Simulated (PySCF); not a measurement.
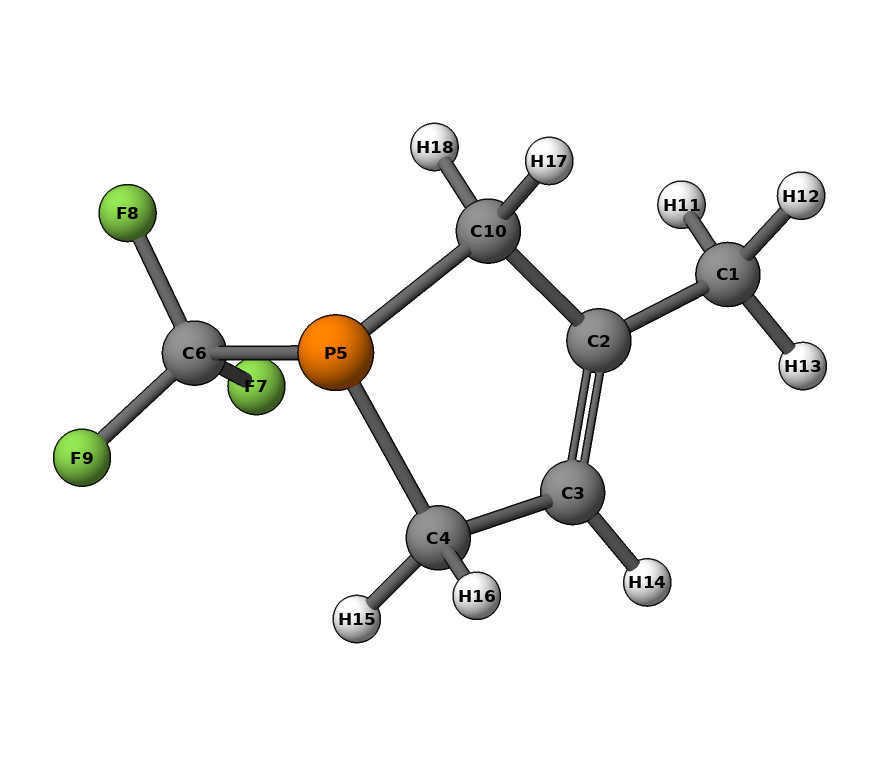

The questions are on isotropic NMR shieldings of the F atoms. Computed geometry: PBE0-D3(BJ)/def2-SVP optimisation. No frequency run is at hand to confirm it as a minimum. Level of theory: GIAO PBE/pcSseg-1 NMR shielding, non-relativistic, gas phase (PySCF 2.14.0).

Give the isotropic NMR shieldings of the F atoms atom by atom.

| atom | σ (ppm) |
| --- | --- |
| F7 | 242.1 |
| F8 | 235.0 |
| F9 | 235.0 |

Timing: the PBE/pcSseg-1 NMR shielding run behind this (18 atoms in its input) took 51 s of wall time on one thread of Arm Neoverse V2, with a peak memory of 0.83 GiB. The host was shared with other jobs, which can slow a run.
